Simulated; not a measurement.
## Molecular dynamics, with input and output: GeSb$_{4}$Te$_{4}$ (part 1 of 2)

GeSb$_{4}$Te$_{4}$ (disordered cell, 18 atoms in the cell), computed with DFT PBE, scalar-relativistic, plane waves, PAW, no spin polarisation.

It belongs to a series of runs on one base structure; here: Langevin dynamics at 300 K from the last frame before.

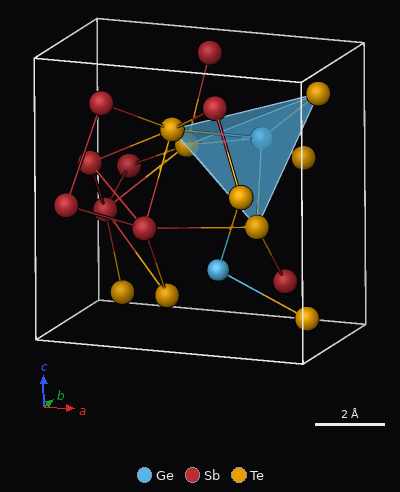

Figure 1. The starting structure (polyhedral view of the cell of the calculation, seen slightly off an axis; polyhedra are completed across the faces of the cell). An atom can appear more than once, as a periodic image.

The input:
```yaml
crystal:
  lattice:
    - [8.020447, 0.036569, -0.258236]
    - [0.036569, 8.872817, -0.127032]
    - [-0.258236, -0.127032, 8.385919]
  atoms:
    - { symbol: Ge, position: [0.7171912583, 0.5653140644, 0.6986361434] }
    - { symbol: Ge, position: [0.6750463486, 0.0397897647, 0.3005497889] }
    - { symbol: Sb, position: [0.1129129801, 0.3951573978, 0.5825701065] }
    - { symbol: Sb, position: [0.7774374296, 0.6688339101, 0.1802447879] }
    - { symbol: Sb, position: [0.2456050091, 0.0180364842, 0.8589942125] }
    - { symbol: Sb, position: [0.6648824901, 0.0470434156, 0.8728937132] }
    - { symbol: Sb, position: [0.1081465909, 0.6542651815, 0.379701626] }
    - { symbol: Sb, position: [0.357475203, 0.2166089022, 0.3961544232] }
    - { symbol: Sb, position: [0.4814414515, 0.7476767036, 0.9557313495] }
    - { symbol: Sb, position: [0.1164098605, 0.0003223607, 0.4874684166] }
    - { symbol: Te, position: [0.3852413498, 0.4526217782, 0.1272238731] }
    - { symbol: Te, position: [0.9934751242, 0.0969023545, 0.1474769898] }
    - { symbol: Te, position: [0.7315975118, 0.4197732144, 0.4035031737] }
    - { symbol: Te, position: [0.1389441339, 0.7885652318, 0.0701126821] }
    - { symbol: Te, position: [0.9576624853, 0.4485796993, 0.8937105695] }
    - { symbol: Te, position: [0.7872829621, 0.9311142755, 0.5829506914] }
    - { symbol: Te, position: [0.3994497203, 0.7220757008, 0.6246372692] }
    - { symbol: Te, position: [0.446949941, 0.2877389223, 0.7451539922] }
  symmetry: { detect: false }
basis:
  ecutwfc: 420
  xc_grid: 1
kpoints:
  mp_grid: { grid: [1, 1, 1], shift: [0.25, 0.25, 0.25] }
hamiltonian:
  xc: pbe
scf:
  occupations: { method: fermi_dirac, width: 0.05 }
  lower_state_search: "off"
  convergence: { dr2_threshold: 1.0e-05 }
output:
  forces: true
  stress: true
md:
  timestep: 3.0
  n_steps: 28
  ensemble: nvt_langevin
  friction: 0.015
  temperature: 300.0
  initial_velocities: maxwell_boltzmann
  seed: 13253
```

Machine: 2 threads of Intel Xeon @ 2.50GHz (Skylake/Cascade Lake), 189 GiB of memory available, shared host.

Launched with:
```bash
dft run input.yaml --threads 2 --pin off --max-ram 5120MiB --backend cpu --events-out ev --progress --plain --runs-dir out
```

Output:
```
Warning: scf.convergence.dr2_threshold = 1e-5 eV is looser than this run's default, which is 1e-7 eV or tighter. The error in the forces grows as the threshold's square root, so leave the key out unless less accurate forces are enough
Warning: output.stress: scf.convergence.dr2_threshold = 1e-5 eV is looser than the 1.8e-9 eV advised for a printed stress (1e-10 eV for each atom of the cell: 18). What an SCF threshold leaves in a stress goes as its square root, and in the free energy as the threshold itself, and one threshold admits the most on a small cell: of the crystals measured, under no hybrid functional and no lock of the moments, on runs that ended without the residual-converged pass, on stresses that held no estimate of that error, the worst erred by over 100 MPa in a component at 1e-7 eV an atom and by under 5 at 1e-10. Set scf.convergence.dr2_threshold to 1.8e-9 eV or tighter. The threshold is an SCF's pass mark: one that does not reach it within its budget of iterations ends unconverged, or closes short of it on a stop that the run arms, and scf.convergence.dr2_threshold's page says what that costs each kind of run
Engine: dft, x86_64-unknown-linux-gnu
Pseudopotentials: kind: paw
Pseudopotential: Ge, paw, valence charge 14, recommended cutoff 420 eV (normal), Ge.paw
Pseudopotential: Sb, paw, valence charge 15, recommended cutoff 420 eV (normal), Sb.paw
Pseudopotential: Te, paw, valence charge 16, recommended cutoff 420 eV (normal), Te.paw
Functional definition: PBE
  parameter kappa = 0.804
  parameter beta = 0.06672455060314922
  exchange = pbe_x(kappa = kappa, mu = beta*pi^2/3)
  correlation = pbe_c(beta = beta)
Crystal: 18 atoms, lattice volume = 596.045 Å³
Basis set: ecut = 420 eV, 11623 PW (Γ)
Bands: 166, of which v1, the nominal top of the filled ones, is band 138 counted from 1 (137 counted from 0)
Symmetry: 1 space group operations
k-points: 1
Non-local potential: Ge, projectors of the file, l = 0: 2, l = 1: 2, l = 2: 3, l = 3: 1
Non-local potential: Sb, projectors of the file, l = 0: 2, l = 1: 2, l = 2: 2, l = 3: 2
Non-local potential: Te, projectors of the file, l = 0: 2, l = 1: 2, l = 2: 2, l = 3: 2
PAW form: soft (Blöchl's): semilocal exchange-correlation on the pseudo side does not see the compensation charge
PAW one-centre angular grid: Ge, 590 points (default); XC on 64 Gauss nodes
PAW one-centre angular grid: Sb, 590 points (default); XC on 64 Gauss nodes
PAW one-centre angular grid: Te, 590 points (default); XC on 64 Gauss nodes
Initial density: superposition of atomic densities (neutral atoms: chi_scale 0, normalization atom), corrected by the library's trained network
Initial wavefunctions: pseudopotential atomic-orbital guess
Functional: x = pbe(κ = 0.804, μ = 0.2195149727645171), c = pbe(β = 0.06672455060314922)
SCF iter   1: F=—  HF=-116300.939679 eV  |F-HF|=—  |Δ(HF+E_count)|=         —  Δρ=4.32e-3  dr2=3.19e-1  ethr=1.77e-3  ⟨swp⟩=6.0  Hψ=615  notcnv=0  defer=6
preconditioner: auto → LDOS  [metal: Δε(μ)=0.105 eV  Ē_g=7.918 eV  σ=0.050 eV  W_gap=0.48  n_scr=142 (ndim 8)  ℏωp=14.9 eV  f_vac=0.051  D(μ)=16.75/eV (n_scr^D=112)  β→1.0]
SCF iter   2: F=—  HF=-116300.883499 eV  |F-HF|=—  |Δ(HF+E_count)|=   5.62e-2  Δρ=2.36e-3  dr2=4.83e-2  ethr=1.16e-4  ⟨swp⟩=3.0  Hψ=283  notcnv=0  defer=13
SCF iter   3: F=—  HF=-116300.877349 eV  |F-HF|=—  |Δ(HF+E_count)|=   6.15e-3  Δρ=1.12e-3  dr2=1.51e-2  ethr=1.75e-5  ⟨swp⟩=2.0  Hψ=306  notcnv=0  defer=13
SCF iter   4: F=—  HF=-116300.874400 eV  |F-HF|=—  |Δ(HF+E_count)|=   2.95e-3  Δρ=3.27e-4  dr2=2.08e-3  ethr=5.48e-6  ⟨swp⟩=2.0  Hψ=286  notcnv=0  defer=13
SCF iter   5: F=—  HF=-116300.874120 eV  |F-HF|=—  |Δ(HF+E_count)|=   2.80e-4  Δρ=1.16e-4  dr2=2.63e-4  ethr=7.54e-7  ⟨swp⟩=2.0  Hψ=187  notcnv=0  defer=13
SCF iter   6: F=—  HF=-116300.874092 eV  |F-HF|=—  |Δ(HF+E_count)|=   2.78e-5  Δρ=4.32e-5  dr2=3.59e-5  ethr=9.52e-8  ⟨swp⟩=2.0  Hψ=292  notcnv=0  defer=13
SCF iter   7: F=-116300.874084 eV  HF=-116300.874089 eV  |F-HF|=4.64e-6  |Δ(HF+E_count)|=   3.56e-6  Δρ=1.75e-5  dr2=5.90e-6  ethr=3.62e-9  ⟨swp⟩=5.0  Hψ=498  notcnv=0
SCF 1 converged in 7 iterations: F = -116300.874084 eV  dr2 = 5.90e-6
  greatest PAW one-centre occupation: 0.998 electrons in one spin orbital (limit 2), on the Ge atom at site 0 (counted from 0), in its partial waves of l = 2
md step     0: t =     0.00 fs  T =   283.3 K  F+E_penalty+E_count = -116300.87408417 eV  E_kin = 0.659226 eV  P_inst = 1.5245 GPa  (7 SCF iters)
Initial density: handed on by an earlier stage of this run
Initial wavefunctions: those handed on with the density
iter 1 solved again at ethr=5.67e-7 eV; its pass at ethr=3.10e-3 eV (dr2=1.57e-3 eV) is discarded
SCF iter   1: F=—  HF=-116300.856667 eV  |F-HF|=—  |Δ(HF+E_count)|=         —  Δρ=3.80e-4  dr2=1.59e-3  ethr=5.67e-7  ⟨swp⟩=3.0  Hψ=840  notcnv=0
preconditioner: auto → LDOS  [metal: Δε(μ)=0.077 eV  Ē_g=7.915 eV  σ=0.050 eV  W_gap=0.37  n_scr=142 (ndim 8)  ℏωp=14.9 eV  f_vac=0.054  D(μ)=19.50/eV (n_scr^D=150)  β→1.0]
SCF iter   2: F=—  HF=-116300.856469 eV  |F-HF|=—  |Δ(HF+E_count)|=   1.98e-4  Δρ=1.84e-4  dr2=3.09e-4  ethr=5.67e-7  ⟨swp⟩=2.0  Hψ=303  notcnv=0
SCF iter   3: F=—  HF=-116300.856427 eV  |F-HF|=—  |Δ(HF+E_count)|=   4.20e-5  Δρ=9.37e-5  dr2=1.03e-4  ethr=1.12e-7  ⟨swp⟩=2.0  Hψ=305  notcnv=0
SCF iter   4: F=—  HF=-116300.856408 eV  |F-HF|=—  |Δ(HF+E_count)|=   1.93e-5  Δρ=3.38e-5  dr2=1.93e-5  ethr=3.74e-8  ⟨swp⟩=2.0  Hψ=299  notcnv=0
SCF iter   5: F=-116300.856403 eV  HF=-116300.856405 eV  |F-HF|=2.53e-6  |Δ(HF+E_count)|=   2.47e-6  Δρ=1.19e-5  dr2=3.00e-6  ethr=3.62e-9  ⟨swp⟩=4.0  Hψ=488  notcnv=0
SCF 2 converged in 5 iterations: F = -116300.856403 eV  dr2 = 3.00e-6
md step     1: t =     3.00 fs  T =   288.9 K  F+E_penalty+E_count = -116300.85640270 eV  E_kin = 0.672217 eV  P_inst = 1.5526 GPa  (5 SCF iters)
[... from here on the SCF iterations and repeated set-up lines of each step are left out, up to the last step ...]
SCF 3 converged in 5 iterations: F = -116300.844242 eV  dr2 = 3.50e-6
md step     2: t =     6.00 fs  T =   299.7 K  F+E_penalty+E_count = -116300.84424214 eV  E_kin = 0.697220 eV  P_inst = 1.5731 GPa  (5 SCF iters)
SCF 4 converged in 5 iterations: F = -116300.835709 eV  dr2 = 3.84e-6
md step     3: t =     9.00 fs  T =   318.7 K  F+E_penalty+E_count = -116300.83570876 eV  E_kin = 0.741578 eV  P_inst = 1.5876 GPa  (5 SCF iters)
SCF 5 converged in 5 iterations: F = -116300.830345 eV  dr2 = 3.94e-6
md step     4: t =    12.00 fs  T =   292.5 K  F+E_penalty+E_count = -116300.83034461 eV  E_kin = 0.680459 eV  P_inst = 1.5788 GPa  (5 SCF iters)
SCF 6 converged in 2 iterations: F = -116300.827016 eV  dr2 = 5.16e-6
md step     5: t =    15.00 fs  T =   315.8 K  F+E_penalty+E_count = -116300.82701585 eV  E_kin = 0.734784 eV  P_inst = 1.5894 GPa  (2 SCF iters)
SCF 7 converged in 3 iterations: F = -116300.822703 eV  dr2 = 2.38e-6
md step     6: t =    18.00 fs  T =   362.7 K  F+E_penalty+E_count = -116300.82270305 eV  E_kin = 0.843943 eV  P_inst = 1.6130 GPa  (3 SCF iters)
SCF 8 converged in 3 iterations: F = -116300.821374 eV  dr2 = 6.40e-6
md step     7: t =    21.00 fs  T =   318.3 K  F+E_penalty+E_count = -116300.82137402 eV  E_kin = 0.740584 eV  P_inst = 1.5944 GPa  (3 SCF iters)
SCF 9 converged in 3 iterations: F = -116300.823692 eV  dr2 = 6.71e-6
md step     8: t =    24.00 fs  T =   340.3 K  F+E_penalty+E_count = -116300.82369250 eV  E_kin = 0.791718 eV  P_inst = 1.5955 GPa  (3 SCF iters)
SCF 10 converged in 3 iterations: F = -116300.826090 eV  dr2 = 3.64e-6
md step     9: t =    27.00 fs  T =   337.7 K  F+E_penalty+E_count = -116300.82609001 eV  E_kin = 0.785627 eV  P_inst = 1.5822 GPa  (3 SCF iters)
SCF 11 converged in 5 iterations: F = -116300.828250 eV  dr2 = 2.46e-6
md step    10: t =    30.00 fs  T =   341.8 K  F+E_penalty+E_count = -116300.82824970 eV  E_kin = 0.795350 eV  P_inst = 1.5765 GPa  (5 SCF iters)
SCF 12 converged in 3 iterations: F = -116300.829252 eV  dr2 = 2.77e-6
md step    11: t =    33.00 fs  T =   369.9 K  F+E_penalty+E_count = -116300.82925175 eV  E_kin = 0.860651 eV  P_inst = 1.5870 GPa  (3 SCF iters)
SCF 13 converged in 2 iterations: F = -116300.825564 eV  dr2 = 8.25e-6
md step    12: t =    36.00 fs  T =   331.9 K  F+E_penalty+E_count = -116300.82556370 eV  E_kin = 0.772329 eV  P_inst = 1.5756 GPa  (2 SCF iters)
SCF 14 converged in 3 iterations: F = -116300.820905 eV  dr2 = 5.15e-6
md step    13: t =    39.00 fs  T =   300.2 K  F+E_penalty+E_count = -116300.82090518 eV  E_kin = 0.698380 eV  P_inst = 1.5670 GPa  (3 SCF iters)
SCF 15 converged in 3 iterations: F = -116300.821671 eV  dr2 = 4.39e-6
md step    14: t =    42.00 fs  T =   317.4 K  F+E_penalty+E_count = -116300.82167062 eV  E_kin = 0.738385 eV  P_inst = 1.5728 GPa  (3 SCF iters)
SCF 16 converged in 3 iterations: F = -116300.825691 eV  dr2 = 7.79e-6
md step    15: t =    45.00 fs  T =   327.4 K  F+E_penalty+E_count = -116300.82569109 eV  E_kin = 0.761683 eV  P_inst = 1.5739 GPa  (3 SCF iters)
SCF 17 converged in 3 iterations: F = -116300.833953 eV  dr2 = 3.35e-6
md step    16: t =    48.00 fs  T =   307.8 K  F+E_penalty+E_count = -116300.83395304 eV  E_kin = 0.716230 eV  P_inst = 1.5620 GPa  (3 SCF iters)
SCF 18 converged in 2 iterations: F = -116300.849730 eV  dr2 = 5.98e-6
md step    17: t =    51.00 fs  T =   292.9 K  F+E_penalty+E_count = -116300.84972995 eV  E_kin = 0.681487 eV  P_inst = 1.5435 GPa  (2 SCF iters)
SCF 19 converged in 3 iterations: F = -116300.868641 eV  dr2 = 2.51e-6
md step    18: t =    54.00 fs  T =   277.8 K  F+E_penalty+E_count = -116300.86864128 eV  E_kin = 0.646324 eV  P_inst = 1.5224 GPa  (3 SCF iters)
SCF 20 converged in 2 iterations: F = -116300.893878 eV  dr2 = 8.69e-6
md step    19: t =    57.00 fs  T =   312.7 K  F+E_penalty+E_count = -116300.89387750 eV  E_kin = 0.727656 eV  P_inst = 1.5207 GPa  (2 SCF iters)
SCF 21 converged in 4 iterations: F = -116300.927258 eV  dr2 = 8.02e-6
md step    20: t =    60.00 fs  T =   319.1 K  F+E_penalty+E_count = -116300.92725758 eV  E_kin = 0.742546 eV  P_inst = 1.5006 GPa  (4 SCF iters)
SCF 22 converged in 3 iterations: F = -116300.964559 eV  dr2 = 6.38e-6
md step    21: t =    63.00 fs  T =   297.8 K  F+E_penalty+E_count = -116300.96455943 eV  E_kin = 0.692947 eV  P_inst = 1.4641 GPa  (3 SCF iters)
SCF 23 converged in 2 iterations: F = -116301.006408 eV  dr2 = 7.47e-6
md step    22: t =    66.00 fs  T =   329.4 K  F+E_penalty+E_count = -116301.00640832 eV  E_kin = 0.766485 eV  P_inst = 1.4454 GPa  (2 SCF iters)
SCF 24 converged in 3 iterations: F = -116301.050075 eV  dr2 = 3.30e-6
md step    23: t =    69.00 fs  T =   341.8 K  F+E_penalty+E_count = -116301.05007528 eV  E_kin = 0.795260 eV  P_inst = 1.4172 GPa  (3 SCF iters)
SCF 25 converged in 3 iterations: F = -116301.097294 eV  dr2 = 2.55e-6
md step    24: t =    72.00 fs  T =   363.5 K  F+E_penalty+E_count = -116301.09729381 eV  E_kin = 0.845672 eV  P_inst = 1.3908 GPa  (3 SCF iters)
SCF 26 converged in 3 iterations: F = -116301.148471 eV  dr2 = 3.00e-6
md step    25: t =    75.00 fs  T =   356.8 K  F+E_penalty+E_count = -116301.14847115 eV  E_kin = 0.830062 eV  P_inst = 1.3517 GPa  (3 SCF iters)
SCF 27 converged in 2 iterations: F = -116301.198046 eV  dr2 = 9.56e-6
md step    26: t =    78.00 fs  T =   376.8 K  F+E_penalty+E_count = -116301.19804598 eV  E_kin = 0.876577 eV  P_inst = 1.3255 GPa  (2 SCF iters)
SCF 28 converged in 3 iterations: F = -116301.241554 eV  dr2 = 3.28e-6
md step    27: t =    81.00 fs  T =   395.1 K  F+E_penalty+E_count = -116301.24155450 eV  E_kin = 0.919254 eV  P_inst = 1.3079 GPa  (3 SCF iters)
iter 1 solved again at ethr=5.29e-7 eV; its pass at ethr=3.10e-3 eV (dr2=1.46e-3 eV) is discarded
SCF iter   1: F=—  HF=-116301.279535 eV  |F-HF|=—  |Δ(HF+E_count)|=         —  Δρ=3.64e-4  dr2=1.42e-3  ethr=5.29e-7  ⟨swp⟩=3.0  Hψ=896  notcnv=0
preconditioner: auto → LDOS  [insulator: Δε(μ)=0.139 eV  Ē_g=7.911 eV  σ=0.050 eV  W_gap=0.60  n_scr=142 (ndim 8)  ℏωp=14.9 eV  f_vac=0.045  D(μ)=13.08/eV (n_scr^D=80)  ε∞_Penn≈4.5  β→1.0]
SCF iter   2: F=—  HF=-116301.279395 eV  |F-HF|=—  |Δ(HF+E_count)|=   1.40e-4  Δρ=1.56e-4  dr2=2.17e-4  ethr=5.16e-7  ⟨swp⟩=2.0  Hψ=304  notcnv=0
SCF iter   3: F=—  HF=-116301.279369 eV  |F-HF|=—  |Δ(HF+E_count)|=   2.60e-5  Δρ=9.42e-5  dr2=1.32e-4  ethr=7.88e-8  ⟨swp⟩=2.0  Hψ=305  notcnv=0
SCF iter   4: F=—  HF=-116301.279347 eV  |F-HF|=—  |Δ(HF+E_count)|=   2.26e-5  Δρ=3.69e-5  dr2=2.48e-5  ethr=4.77e-8  ⟨swp⟩=2.0  Hψ=293  notcnv=0
SCF iter   5: F=-116301.279340 eV  HF=-116301.279343 eV  |F-HF|=3.25e-6  |Δ(HF+E_count)|=   3.82e-6  Δρ=1.39e-5  dr2=3.77e-6  ethr=3.62e-9  ⟨swp⟩=4.0  Hψ=496  notcnv=0
SCF 29 converged in 5 iterations: F = -116301.279340 eV  dr2 = 3.77e-6
md step    28: t =    84.00 fs  T =   359.3 K  F+E_penalty+E_count = -116301.27933963 eV  E_kin = 0.836012 eV  P_inst = 1.2725 GPa  (5 SCF iters)
```

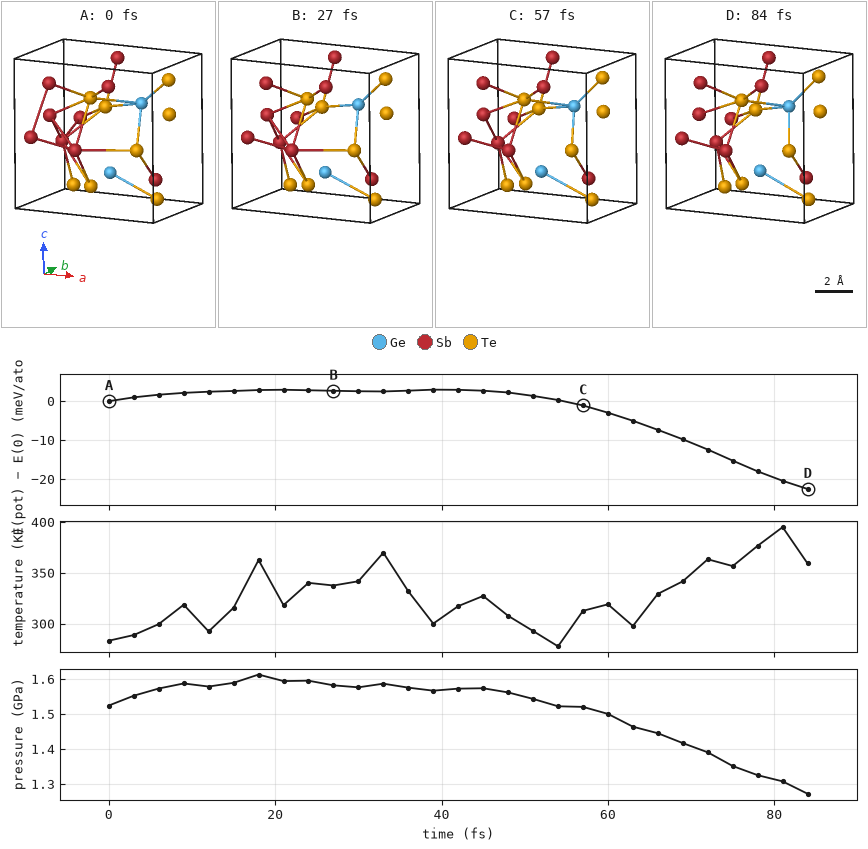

Figure 2. Frames of the molecular dynamics (ball-and-stick, simulation cell, seen slightly off an axis) above the curves, on which the letters mark them. The trajectory kept here has 29 frames over 84 fs. The temperature starts at 283 K, ranges from 278 to 395 K and averages 332 K over the second half. The potential energy ends 22.5 meV/atom below its first value. With the common drift removed, the root-mean-square displacement is 0.16 Å.

```
SCF converged after 5 iterations
Free energy (F): -116301.279340 eV
Harris-Foulkes:  -116301.279343 eV  (|F-HF|=3.25e-6)
Internal energy: -116301.173966 eV  (E = F + TS)
E sigma→0 (E₀):  -116301.226653 eV
Entropy (-TS):   -0.105374 eV (-5.854 meV/atom)
Fermi energy:    8.421709 eV
--- Per-component energies (eV) ---
  E_band       = -4012.021567
  E_kinetic    = 3309.620849
  E_local      = -29660.133391  (includes V_loc(G=0)·N_el)
  E_nonlocal   = 1238.779362
  E_hartree    = 15206.976754
  E_xc         = -2247.247462
  E_vxc        = -1723.470145  (∫ρ·V_xc dr)
  E_paw        = -77924.472839  (= ΣΔE_a)
  E_vpaw       = -7590.773611  (= ΣTr[D̂ρ^β])
  E_aug_tail   = -0.000871  (compensation charges beyond the density's cutoff)
  E_ewald      = -26224.696368
  E_smearing   = -0.105374  (= −TS)
  E_closure    = 0.000000  (closes the sum)
  Σ components = -116301.279340   (vs F -116301.279340, Δ=0.00e0)
--- Forces (eV/Å), atoms counted from 1 ---
  atom   1  Ge    -0.50220439    -0.00424057     0.93289886
  atom   2  Ge     0.27107829    -0.13744442    -0.33390822
  atom   3  Sb    -0.68522668     0.05496461     0.28850023
  atom   4  Sb     0.24941582     0.32814355     0.02159289
  atom   5  Sb     0.09080667     0.05931762    -0.48064656
  atom   6  Sb     0.19552263     0.06706977     1.13272800
  atom   7  Sb    -0.01461402    -0.20440906    -0.01067445
  atom   8  Sb     0.52138291     0.07866959    -0.35634410
  atom   9  Sb    -0.02856862    -0.29523812     0.37208878
  atom  10  Sb     0.04001980     0.15444803     0.28662469
  atom  11  Te    -0.07261595    -0.10719343    -0.07431126
  atom  12  Te    -0.36287401     0.21850872     0.16524227
  atom  13  Te     0.08221628    -0.35565544    -0.30835397
  atom  14  Te     0.31789399    -0.15408962    -0.74859483
  atom  15  Te     0.15913505    -0.21762357    -0.49972526
  atom  16  Te    -0.30876684    -0.23223918    -0.36917516
  atom  17  Te     0.13268715    -0.22097359     0.30197166
  atom  18  Te    -0.08518775     0.96824267    -0.31969648
  max |Σ_I F_I| component: 2.58e-4 eV/Å
--- Stress (GPa, compression-positive) ---
        1.281585      -0.336863       0.084043
       -0.336863       1.033124      -0.867919
        0.084043      -0.867920       1.053235
  P = ⅓ Tr σ = 1.1226 GPa (11.226 kbar)
--- MD trajectory: 28 steps, t = 0.0 → 84.0 fs ---
  final state: T = 359.3 K   F+E_penalty+E_count = -116301.27933963 eV   E_kin = 0.836012 eV
```

File md.tsv:
```
# step	time_fs	lagrangian_ev	e_kin_ev	conserved_ev	temperature_k	n_scf	instantaneous_pressure_gpa	pulay_correction_pressure_gpa	volume_ang3	basis_selection	selection_volumetric_strain	selection_max_deviatoric_strain	pulay_correction_read	pulay_correction_kernel_widenings	a_ang	b_ang	c_ang	alpha_deg	beta_deg	gamma_deg	quantum_kinetic_energy_ev	gyration_radius_ang	target_temperature_k	e_deformation_potential
0	0.000000	-1.1630087408e5	6.5922599455e-1	nan	283.3333	7	1.5245312672e0	2.6915086487e-2	nan	nan	nan	nan	nan	nan	nan	nan	nan	nan	nan	nan	nan	nan	nan	0.0000000000e0
1	3.000000	-1.1630085640e5	6.7221738743e-1	nan	288.9170	5	1.5526015499e0	2.6926165724e-2	nan	nan	nan	nan	nan	nan	nan	nan	nan	nan	nan	nan	nan	nan	nan	0.0000000000e0
2	6.000000	-1.1630084424e5	6.9722036323e-1	nan	299.6632	5	1.5731245026e0	2.6934346291e-2	nan	nan	nan	nan	nan	nan	nan	nan	nan	nan	nan	nan	nan	nan	nan	0.0000000000e0
3	9.000000	-1.1630083571e5	7.4157846414e-1	nan	318.7282	5	1.5875955906e0	2.6939702045e-2	nan	nan	nan	nan	nan	nan	nan	nan	nan	nan	nan	nan	nan	nan	nan	0.0000000000e0
4	12.000000	-1.1630083034e5	6.8045879708e-1	nan	292.4591	5	1.5787642173e0	2.6943199548e-2	nan	nan	nan	nan	nan	nan	nan	nan	nan	nan	nan	nan	nan	nan	nan	0.0000000000e0
5	15.000000	-1.1630082702e5	7.3478382277e-1	nan	315.8079	2	1.5893826355e0	2.6945893304e-2	nan	nan	nan	nan	nan	nan	nan	nan	nan	nan	nan	nan	nan	nan	nan	0.0000000000e0
6	18.000000	-1.1630082270e5	8.4394254180e-1	nan	362.7239	3	1.6130347651e0	2.6949253354e-2	nan	nan	nan	nan	nan	nan	nan	nan	nan	nan	nan	nan	nan	nan	nan	0.0000000000e0
7	21.000000	-1.1630082137e5	7.4058408761e-1	nan	318.3008	3	1.5943877497e0	2.6950181237e-2	nan	nan	nan	nan	nan	nan	nan	nan	nan	nan	nan	nan	nan	nan	nan	0.0000000000e0
8	24.000000	-1.1630082369e5	7.9171812252e-1	nan	340.2780	3	1.5955207468e0	2.6946355585e-2	nan	nan	nan	nan	nan	nan	nan	nan	nan	nan	nan	nan	nan	nan	nan	0.0000000000e0
9	27.000000	-1.1630082609e5	7.8562686412e-1	nan	337.6600	3	1.5822285867e0	2.6941406782e-2	nan	nan	nan	nan	nan	nan	nan	nan	nan	nan	nan	nan	nan	nan	nan	0.0000000000e0
10	30.000000	-1.1630082825e5	7.9534997859e-1	nan	341.8390	5	1.5765029683e0	2.6937229197e-2	nan	nan	nan	nan	nan	nan	nan	nan	nan	nan	nan	nan	nan	nan	nan	0.0000000000e0
11	33.000000	-1.1630082925e5	8.6065080151e-1	nan	369.9051	3	1.5869763912e0	2.6934672168e-2	nan	nan	nan	nan	nan	nan	nan	nan	nan	nan	nan	nan	nan	nan	nan	0.0000000000e0
```

Timing: the PBE dynamics run behind this (18 atoms in its input) took 4.4 min on 2 threads of Intel Xeon at 2.5 GHz (Skylake/Cascade Lake). The machine was shared, so the time is rough. The program was a development build.
